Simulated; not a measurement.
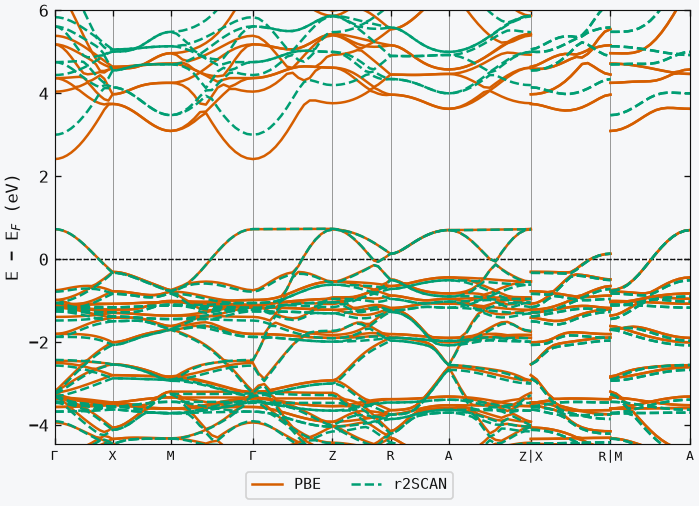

Band structures of TlAgBr3, space group P4/mbm, 10 atoms in the cell, by two methods on the same cell. Each is counted from its own Fermi level.

### What changes from one method to the other?

Both give a metal. The 8 bands that come within 1 eV of the Fermi level differ by 0.05 eV on average and by 0.09 eV at most (at Γ).

Settings. PBE: DFT PBE, scalar-relativistic, plane waves, PAW, no spin polarisation, 6×6×8 k mesh, 420 eV cutoff, Gaussian smearing of 0.1 eV. r2SCAN: DFT r2SCAN, scalar-relativistic, plane waves, PAW, no spin polarisation, 6×6×8 k mesh, 500 eV cutoff, Gaussian smearing of 0.1 eV.

The structure is an invented one, so it need not be a known or stable phase. Spin-orbit coupling is left out, which matters for Tl.

Time and hardware: of two timed runs behind this (inputs of 10 atoms), the shorter took 99 s of wall time and the longer 2.7 min, on 4 threads of Arm Neoverse V2. The hosts were shared with other jobs. The program was a development build.
